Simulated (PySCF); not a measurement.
C3H5F2O2Si (SMILES FC(F)O/C=C\O[SiH2]) (doublet)

```xyz
13

F    -1.6058   -2.2379    0.4108
C    -1.5103   -0.9036    0.4693
F    -1.2998   -0.6022    1.7802
O    -0.4832   -0.5112   -0.3028
C    -0.4770    0.8378   -0.6700
C     0.6677    1.5067   -0.7358
O     1.8683    1.0276   -0.4250
Si    2.2708   -0.4097    0.2891
H    -2.4871   -0.4605    0.1911
H    -1.4341    1.2712   -0.9154
H     0.6736    2.5340   -1.0761
H     2.1254   -1.5084   -0.6453
H     1.6871   -0.5432    1.6121
```

Geometry: GFN2-xTB.

Theory: UKS B3LYP, pcH-1 on C F H O Si, non-relativistic, mean-field spin-orbit, GIAO (PySCF).

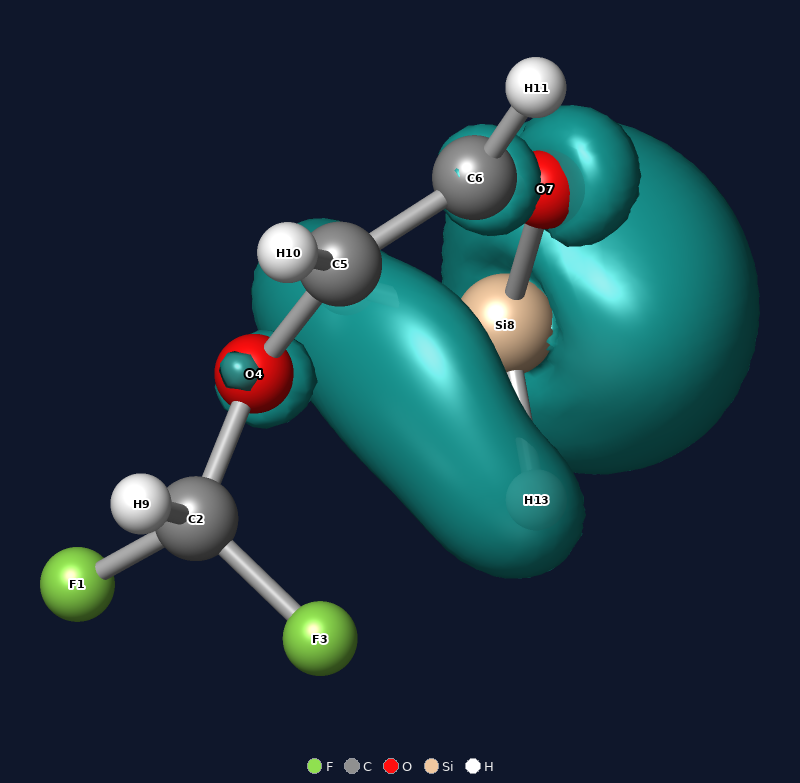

Figure 1. Isosurface of the spin density (α minus β) at +0.015 e/Å³ (teal), seen at an oblique angle.

Which atoms carry the spin?

Answer. The unpaired spin (1 electron) lies mostly on Si8 (about 0.8), in electrons by Hirshfeld's partition.

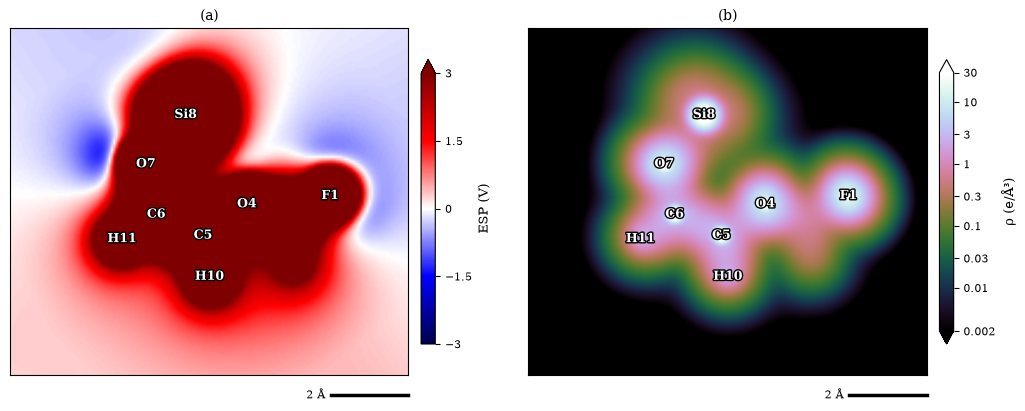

Figure 2. (a) electrostatic potential; (b) total electron density on the plane of atoms O7, C6 and H11.

What do the fields say about this system?

Answer.
- The plane passes through F, O, C, Si and H nuclei.
- C–C (1.33 Å): ρ at the midpoint is about 2.4 e/Å³.
- C–O (1.33 Å): ρ is about 2.4 e/Å³ halfway.
- Si–O (1.65 Å): ρ at the midpoint is about 1.1 e/Å³.
- C–H (1.08 Å): the density is about 2.1 e/Å³ at the midpoint.
- C–O (1.40 Å): the density is about 2.1 e/Å³ at the midpoint, with its minimum of 1.7 e/Å³ about 0.5 Å from C.
- In this plane, outside the dense part of the molecule, the potential is most negative (−1.3 V) near O7.

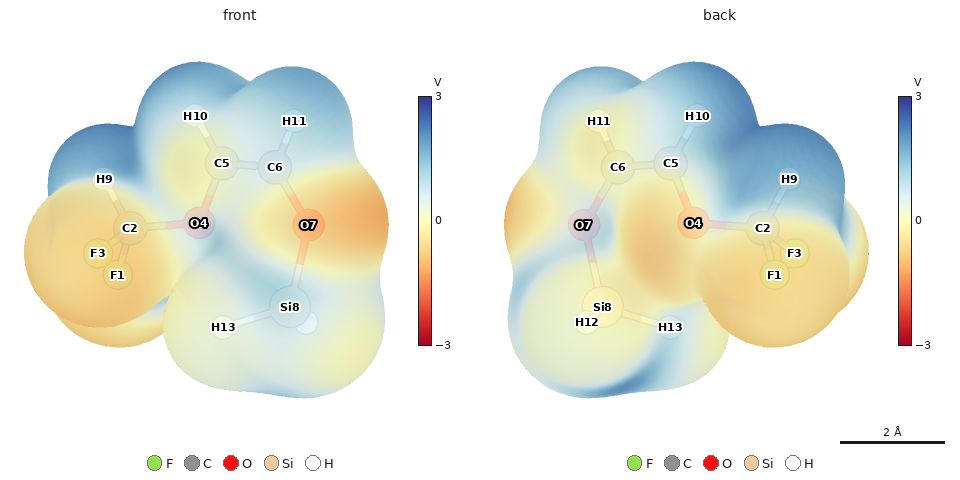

Figure 3. The molecular electrostatic potential painted on the density surface at 0.004 e/bohr³, seen from the front and from behind; the colour scale runs from red (negative) to blue (positive).

Describe the electrostatic potential map.

Answer. The most negative region (about −1.1 V, or −25 kcal/mol for a unit charge) lies over O7, the most positive (about +2.2 V, or +51 kcal/mol for a unit charge) over C2, C5, H9 and H10. O7 is a likely acceptor of a hydrogen bond.

Timing: the PySCF run behind this (13 atoms in its input) needed 84 s of wall time on one thread of Arm Neoverse V1, with a peak memory of 1 GiB. The host was shared, so the time is rough.
